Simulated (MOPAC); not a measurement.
# C₂H₇GaS: frequency calculation (part 1 of 3)

The run: frequency calculation of C₂H₇GaS. Method and program: MNDO, closed shell, COSMO solvent dmso (MOPAC 23.2.5).

The geometry was optimised with MNDO.

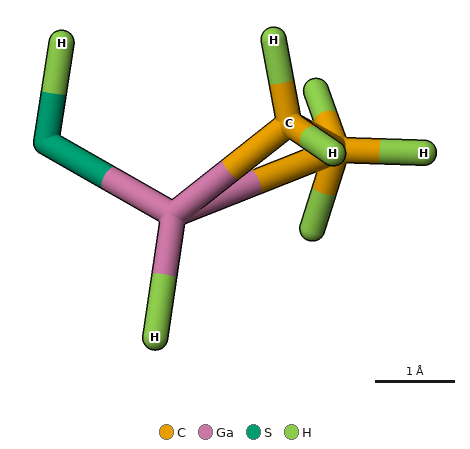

**Figure 1.** The structure (stick view, seen at a tilt). Sticks mark near contacts.

Input file (input.mop):
```
THERMO(250,350,50) PRECISE EPS=46.8 FORCE MNDO AUX(PRECISION=9) THREADS=1
MNDO frequencies

C      0.000000 +1     0.000000 +1     0.000000 +1
C      1.514867 +1     0.000000 +1     0.000000 +1
Ga     1.378881 +1     1.960116 +1     0.000000 +1
S      1.382494 +1     2.903159 +1    -1.892318 +1
H     -0.446520 +1     0.918119 +1     0.474179 +1
H     -0.399896 +1    -0.864408 +1     0.575878 +1
H     -0.403229 +1    -0.065426 +1    -1.035293 +1
H      1.961677 +1    -0.399394 +1     0.920521 +1
H      1.961378 +1    -0.497347 +1    -0.870335 +1
H      1.321479 +1     3.008762 +1     1.213128 +1
H      1.683094 +1     1.984279 +1    -2.750962 +1
```

Machine: 1 thread of Arm Neoverse N1, 98 GiB of memory available, shared host.

Command:
```bash
mopac input.mop
```

Output:
```
MOPAC v23.2.5
MNDO CALCULATION RESULTS

 *  MNDO       - The MNDO Hamiltonian to be used
 *  EPS=46.8   - USE COSMO IMPLICIT SOLVATION MODEL
 *  PRECISE    - TIGHTER CRITERIA TO BE USED
 *  FORCE      - FORCE CALCULATION SPECIFIED
 *  THREADS=1  - MULTI-THREADING NOT USED
 *  AUX        - OUTPUT AUXILIARY INFORMATION
 *  THERMO     - THERMODYNAMIC QUANTITIES TO BE CALCULATED
THERMO(250,350,50) PRECISE EPS=46.8 FORCE MNDO AUX(PRECISION=9) THREADS=1
 MNDO frequencies

   ATOM   CHEMICAL          X               Y               Z
  NUMBER   SYMBOL      (ANGSTROMS)     (ANGSTROMS)     (ANGSTROMS)

     1       C          0.00000000  *   0.00000000  *   0.00000000  *
     2       C          1.51486700  *   0.00000000  *   0.00000000  *
     3      Ga          1.37888100  *   1.96011600  *   0.00000000  *
     4       S          1.38249400  *   2.90315900  *  -1.89231800  *
     5       H         -0.44652000  *   0.91811900  *   0.47417900  *
     6       H         -0.39989600  *  -0.86440800  *   0.57587800  *
     7       H         -0.40322900  *  -0.06542600  *  -1.03529300  *
     8       H          1.96167700  *  -0.39939400  *   0.92052100  *
     9       H          1.96137800  *  -0.49734700  *  -0.87033500  *
    10       H          1.32147900  *   3.00876200  *   1.21312800  *
    11       H          1.68309400  *   1.98427900  *  -2.75096200  *

          CARTESIAN COORDINATES

    NO.       ATOM           X           Y           Z

     1         C          0.0000      0.0000      0.0000
     2         C          1.5149      0.0000      0.0000
     3        Ga          1.3789      1.9601      0.0000
     4         S          1.3825      2.9032     -1.8923
     5         H         -0.4465      0.9181      0.4742
     6         H         -0.3999     -0.8644      0.5759
     7         H         -0.4032     -0.0654     -1.0353
     8         H          1.9617     -0.3994      0.9205
     9         H          1.9614     -0.4973     -0.8703
    10         H          1.3215      3.0088      1.2131
    11         H          1.6831      1.9843     -2.7510

           Empirical Formula: C2 H7 Ga S  =    11 atoms

      MOLECULAR POINT GROUP   :   C1

      RHF CALCULATION, NO. OF DOUBLY OCCUPIED LEVELS = 12

          HEAT OF FORMATION =      26.195059 KCALS/MOLE

          CARTESIAN COORDINATE DERIVATIVES

   NUMBER  ATOM         X            Y            Z

     1       C     -0.233649    -0.351208    -0.231786
     2       C      0.002917     0.849590    -0.413398
     3      Ga     -0.345326    -0.193331    -0.816124
     4       S      0.021494    -0.281483     0.935038
     5       H     -0.000797    -0.016729     0.444203
     6       H      0.026745    -0.225943    -0.163341
     7       H      0.084041     0.120488    -0.035864
     8       H      0.196205     0.039185     0.454469
     9       H     -0.088173    -0.055356     0.085299
    10       H      0.152855     0.189024    -0.048040
    11       H      0.183689    -0.074238    -0.210456

 DIPOLE           X         Y         Z       TOTAL
 POINT-CHG.    -0.336    -1.012     3.311     3.478
 HYBRID        -0.092    -1.896    -0.686     2.018
 SUM           -0.428    -2.908     2.625     3.940

          GRADIENT NORM =   1.89989

                              **** WARNING ****

           GRADIENT IS VERY LARGE FOR A THERMO CALCULATION
           RESULTS ARE LIKELY TO BE INACCURATE IF THERE ARE
           ANY LOW-LYING VIBRATIONS (LESS THAN ABOUT 400CM-1)
           GRADIENT NORM SHOULD BE LESS THAN ABOUT 1.0 FOR THERMO
           TO GIVE ACCURATE RESULTS

          MOLECULAR WEIGHT =  132.87

          ROTATIONAL CONSTANTS IN CM(-1)

          A =    0.23268144   B =    0.07733427   C =    0.06722659

           PRINCIPAL MOMENTS OF INERTIA IN UNITS OF 10**(-40)*GRAM-CM**2

          A =      120.3050   B =      361.9708   C =      416.3941

          ORIENTATION OF MOLECULE IN FORCE CALCULATION

    NO.       ATOM         X         Y         Z

     1          C      -1.2373   -1.7602    0.4678
     2          C       0.2776   -1.7602    0.4678
     3         Ga       0.1416    0.1999    0.4678
     4          S       0.1452    1.1430   -1.4246
     5          H      -1.6838   -0.8421    0.9419
     6          H      -1.6372   -2.6246    1.0436
     7          H      -1.6405   -1.8256   -0.5675
     8          H       0.7244   -2.1596    1.3883
     9          H       0.7241   -2.2575   -0.4026
    10          H       0.0842    1.2486    1.6809
    11          H       0.4458    0.2241   -2.2832

    FIRST DERIVATIVES WILL BE USED IN THE CALCULATION OF SECOND DERIVATIVES

          ESTIMATED TIME TO COMPLETE CALCULATION =        2.06 SECONDS

    FOR POINT-GROUP C1   THERE ARE   1 UNIQUE SYMMETRY FUNCTIONS.

 STEP:   1 TIME =     0.04 SECS, INTEGRAL =      0.04 TIME LEFT: 172799.95
 STEP:   2 TIME =     0.04 SECS, INTEGRAL =      0.07 TIME LEFT: 172799.91
 STEP:   3 TIME =     0.04 SECS, INTEGRAL =      0.11 TIME LEFT: 172799.88
 STEP:   4 TIME =     0.03 SECS, INTEGRAL =      0.14 TIME LEFT: 172799.85
 STEP:   5 TIME =     0.04 SECS, INTEGRAL =      0.17 TIME LEFT: 172799.81
 STEP:   6 TIME =     0.04 SECS, INTEGRAL =      0.21 TIME LEFT: 172799.78
 STEP:   7 TIME =     0.04 SECS, INTEGRAL =      0.25 TIME LEFT: 172799.74
 STEP:   8 TIME =     0.04 SECS, INTEGRAL =      0.28 TIME LEFT: 172799.70
 STEP:   9 TIME =     0.04 SECS, INTEGRAL =      0.32 TIME LEFT: 172799.67
 STEP:  10 TIME =     0.04 SECS, INTEGRAL =      0.35 TIME LEFT: 172799.63
 STEP:  11 TIME =     0.04 SECS, INTEGRAL =      0.39 TIME LEFT: 172799.60
 STEP:  12 TIME =     0.04 SECS, INTEGRAL =      0.42 TIME LEFT: 172799.56
 STEP:  13 TIME =     0.04 SECS, INTEGRAL =      0.46 TIME LEFT: 172799.53
 STEP:  14 TIME =     0.04 SECS, INTEGRAL =      0.49 TIME LEFT: 172799.49
 STEP:  15 TIME =     0.04 SECS, INTEGRAL =      0.53 TIME LEFT: 172799.46
 STEP:  16 TIME =     0.04 SECS, INTEGRAL =      0.56 TIME LEFT: 172799.42
 STEP:  17 TIME =     0.03 SECS, INTEGRAL =      0.59 TIME LEFT: 172799.39
 STEP:  18 TIME =     0.04 SECS, INTEGRAL =      0.63 TIME LEFT: 172799.36
 STEP:  19 TIME =     0.04 SECS, INTEGRAL =      0.66 TIME LEFT: 172799.32
 STEP:  20 TIME =     0.03 SECS, INTEGRAL =      0.70 TIME LEFT: 172799.29
 STEP:  21 TIME =     0.04 SECS, INTEGRAL =      0.73 TIME LEFT: 172799.25
 STEP:  22 TIME =     0.04 SECS, INTEGRAL =      0.77 TIME LEFT: 172799.22
 STEP:  23 TIME =     0.04 SECS, INTEGRAL =      0.80 TIME LEFT: 172799.18
 STEP:  24 TIME =     0.03 SECS, INTEGRAL =      0.83 TIME LEFT: 172799.15
 STEP:  25 TIME =     0.04 SECS, INTEGRAL =      0.87 TIME LEFT: 172799.12
 STEP:  26 TIME =     0.04 SECS, INTEGRAL =      0.90 TIME LEFT: 172799.08
 STEP:  27 TIME =     0.04 SECS, INTEGRAL =      0.94 TIME LEFT: 172799.05
 STEP:  28 TIME =     0.04 SECS, INTEGRAL =      0.97 TIME LEFT: 172799.01
 STEP:  29 TIME =     0.04 SECS, INTEGRAL =      1.01 TIME LEFT: 172798.98
 STEP:  30 TIME =     0.04 SECS, INTEGRAL =      1.04 TIME LEFT: 172798.94
 STEP:  31 TIME =     0.04 SECS, INTEGRAL =      1.08 TIME LEFT: 172798.91
 STEP:  32 TIME =     0.04 SECS, INTEGRAL =      1.11 TIME LEFT: 172798.87
 STEP:  33 TIME =     0.04 SECS, INTEGRAL =      1.15 TIME LEFT: 172798.84

(To convert to Hartree/Bohr^2, multiply by (10^(-21) x N x a0^2)/(4.184 x 627.51) =  0.0642)

           FORCE MATRIX IN MILLIDYNES/ANGSTROM

                  C  1       C  2      Ga  3       S  4       H  5       H  6
 ------------------------------------------------------------------------------
     C    1  15.196020
     C    2   4.731519  14.035628
    Ga    3   0.546327   2.975100   6.524840
     S    4   0.043130   0.096289   3.320533   6.698897
     H    5   4.791302   0.569515   0.402611   0.030628   5.623250
     H    6   5.130987   0.642962   0.053027   0.007980   0.611486   5.986785
     H    7   5.149309   0.590012   0.054392   0.009920   0.571523   0.570973
     H    8   0.591566   5.546217   0.222631   0.021844   0.019155   0.022557
     H    9   0.598955   5.554348   0.255976   0.019446   0.057175   0.014453
     H   10   0.048925   0.147284   1.180329   0.104674   0.042405   0.015853
     H   11   0.008459   0.032509   0.216786   5.261824   0.003614   0.002657

                  H  7       H  8       H  9       H 10       H 11
 ------------------------------------------------------------------
     H    7   5.997940
     H    8   0.058604   6.238928
     H    9   0.021845   0.609757   6.257776
     H   10   0.005943   0.018370   0.015467   1.128505
     H   11   0.002587   0.006864   0.009392   0.022226   5.342168

          HEAT OF FORMATION =      26.195059 KCALS/MOLE

          ZERO POINT ENERGY      51.677 KCAL/MOL

           NORMAL COORDINATE ANALYSIS (Total motion = 1 Angstrom)

   Root No.       1         2         3         4         5         6         7         8

                 1 A       2 A       3 A       4 A       5 A       6 A       7 A       8 A

                  88.5     119.7     143.6     174.3     260.3     305.9     459.5     504.6

           1    0.0091    0.0065   -0.0042   -0.0037    0.0545    0.0112    0.0060   -0.0051
           2   -0.0339    0.0160    0.0011    0.0182    0.1268    0.0026   -0.0029    0.0068
           3    0.0998   -0.0107    0.0188    0.0111    0.0038   -0.0106   -0.0034   -0.0011
           4    0.0087    0.0070   -0.0042   -0.0032    0.0625    0.0117    0.0028   -0.0035
           5   -0.0020    0.0020   -0.0207    0.0008   -0.0089    0.0129   -0.0223    0.0490
           6   -0.0349    0.0042    0.0983   -0.0347   -0.0062    0.0054   -0.0031   -0.0203
           7   -0.0257   -0.0021    0.0051    0.0038   -0.0225   -0.0155   -0.0053    0.0025
           8   -0.0045    0.0025   -0.0199    0.0018   -0.0237   -0.0007    0.0019    0.0135
           9   -0.0151    0.0039   -0.0266    0.0059   -0.0030    0.0022   -0.0112   -0.0436
          10    0.0465   -0.0022   -0.0114   -0.0172    0.0038    0.0000    0.0003   -0.0016
          11    0.0271   -0.0134    0.0488   -0.0153   -0.0037   -0.0024   -0.0124   -0.0452
          12    0.0008   -0.0051    0.0056   -0.0050    0.0082   -0.0066    0.0429    0.0907
          13    0.0356    0.0316   -0.0091    0.0151    0.0842    0.0065    0.0179   -0.0227
          14   -0.0685   -0.1018   -0.0116    0.0116    0.1717    0.0259    0.0088   -0.0113
          15    0.1889    0.2346    0.0369    0.0403   -0.0330   -0.0450   -0.0121    0.0123
          16    0.0784   -0.0078   -0.0474    0.0074   -0.0134   -0.0006   -0.0056    0.0359
          17   -0.0741   -0.1345   -0.0180    0.0109    0.1904    0.0279    0.0092   -0.0141
          18    0.0877   -0.2463   -0.0395    0.0082    0.0512    0.0163    0.0071   -0.0028
          19   -0.0810    0.0126    0.0503   -0.0359    0.0483    0.0230    0.0042   -0.0196
          20    0.0143    0.2936    0.0507    0.0412    0.1071   -0.0354   -0.0095    0.0006
          21    0.1316   -0.0313   -0.0058    0.0220    0.0066   -0.0127   -0.0023    0.0057
          22    0.0982   -0.0082   -0.0591    0.0216    0.0417    0.0052    0.0058    0.0053
          23    0.0004   -0.0042    0.0485   -0.0320   -0.0493    0.0140   -0.0457    0.2119
          24   -0.0772    0.0088    0.1554   -0.0615   -0.0159    0.0095   -0.0168    0.0505
          25   -0.0592    0.0101    0.0346   -0.0367    0.0157    0.0236   -0.0003    0.0047
          26    0.0115   -0.0010   -0.0960    0.0225   -0.0251    0.0113    0.0056   -0.0869
          27   -0.0777    0.0077    0.1618   -0.0645   -0.0192    0.0113   -0.0200    0.0640
          28    0.0049    0.0478   -0.0235   -0.1189   -0.0741    0.5933    0.1788   -0.0284
          29   -0.0267    0.0132   -0.0402   -0.0031   -0.0316   -0.1192    0.5078   -0.1666
          30    0.0035   -0.0040   -0.0214    0.0105   -0.0018    0.1159   -0.4164    0.1071
          31    0.0068   -0.0319    0.1607    0.5120   -0.0627    0.1493    0.0532    0.0068
          32    0.0226   -0.0283    0.1258    0.0820   -0.0077    0.0160    0.0903   -0.0984
          33   -0.0085    0.0004   -0.0164    0.0763   -0.0108    0.0263   -0.0483    0.1480

   Root No.       9        10        11        12        13        14        15        16

                 9 A      10 A      11 A      12 A      13 A      14 A      15 A      16 A

                 580.7     608.9     679.7     936.5    1030.2    1172.8    1219.2    1241.4

           1   -0.0051    0.0027   -0.0171   -0.0015    0.0058   -0.0095   -0.0502    0.0888
           2   -0.0004   -0.0056    0.0157   -0.0041    0.0322    0.0020   -0.0345   -0.0333
           3    0.0042    0.0029   -0.0007    0.0200   -0.0061   -0.0556   -0.0080   -0.0202
           4   -0.0021    0.0010   -0.0056   -0.0025    0.0049    0.0047    0.0836   -0.0702
           5    0.0257   -0.0261    0.1174    0.0042    0.0087   -0.0192    0.0628    0.0498
           6    0.0367    0.0349    0.0042    0.0100    0.0097    0.0506    0.0037    0.0114
           7    0.0011    0.0004    0.0038    0.0003   -0.0000   -0.0001    0.0001   -0.0008
           8    0.0013    0.0049   -0.0319   -0.0005    0.0010    0.0009   -0.0013   -0.0038
           9   -0.0089   -0.0101    0.0042    0.0006    0.0001    0.0001    0.0001    0.0002
          10    0.0014   -0.0026   -0.0011   -0.0000   -0.0000    0.0001   -0.0001   -0.0000
          11   -0.0165    0.0119    0.0119    0.0000    0.0002   -0.0001    0.0005    0.0001
          12    0.0148    0.0046   -0.0101   -0.0004   -0.0002    0.0002   -0.0000   -0.0000
          13   -0.0315    0.0067   -0.0933   -0.0804   -0.1618    0.0772    0.0587    0.2368
          14   -0.0086    0.0044   -0.0277    0.0062   -0.0670    0.0042    0.0204    0.0316
          15   -0.0073   -0.0125    0.0042   -0.0862   -0.0072    0.0376    0.0076    0.0404
          16   -0.0083   -0.0382    0.0835   -0.1250    0.2592    0.1036   -0.2001   -0.0343
          17   -0.0100    0.0060   -0.0355   -0.0103   -0.1029    0.0145    0.0520    0.0784
          18   -0.0152   -0.0100   -0.0083   -0.0863   -0.0180    0.0510    0.0001    0.0643
          19    0.0269    0.0337   -0.0138    0.2136    0.0100   -0.2520   -0.1293    0.0182
          20   -0.0002    0.0031   -0.0201    0.0098   -0.0853    0.0150    0.0245    0.0522
          21   -0.0099   -0.0116    0.0007   -0.0746   -0.0007    0.0486    0.0233    0.0030
          22    0.0035   -0.0045    0.0215    0.2191   -0.0725    0.2581   -0.0324   -0.1368
          23   -0.1958   -0.2406    0.1389    0.0748   -0.1463    0.0921   -0.1814   -0.0472
          24   -0.0679   -0.0614    0.0001   -0.0748   -0.0178   -0.0357   -0.0413    0.0054
          25    0.0074   -0.0049    0.0378   -0.2012   -0.1700   -0.1243   -0.0899   -0.2389
          26    0.2459    0.1536    0.1945   -0.0559   -0.1581    0.0326   -0.1937   -0.0581
          27   -0.0910   -0.0766   -0.0176   -0.0661    0.0083   -0.0501    0.0528   -0.0224
          28   -0.0152    0.0063    0.0006   -0.0000    0.0101    0.0003   -0.0064   -0.0109
          29   -0.0788   -0.0073    0.0866    0.0069   -0.0034   -0.0123    0.0182    0.0090
          30    0.0479   -0.0208   -0.0876    0.0018   -0.0062   -0.0056    0.0000    0.0021
          31   -0.0176    0.0119    0.0076   -0.0004   -0.0005   -0.0009    0.0004   -0.0013
          32    0.1832   -0.2599   -0.0914    0.0002    0.0011    0.0003   -0.0009   -0.0006
          33   -0.2003    0.2929    0.0999   -0.0008   -0.0014   -0.0001    0.0005   -0.0000

   Root No.      17        18        19        20        21        22        23        24

                17 A      18 A      19 A      20 A      21 A      22 A      23 A      24 A

                1384.1    1414.8    1437.1    1465.4    1549.3    3042.4    3126.6    3231.1
```

Timing: the MOPAC run behind this (11 atoms in its input) took 1.5 s of wall time on one thread of Arm Neoverse N1. The machine was shared, so the time is rough.
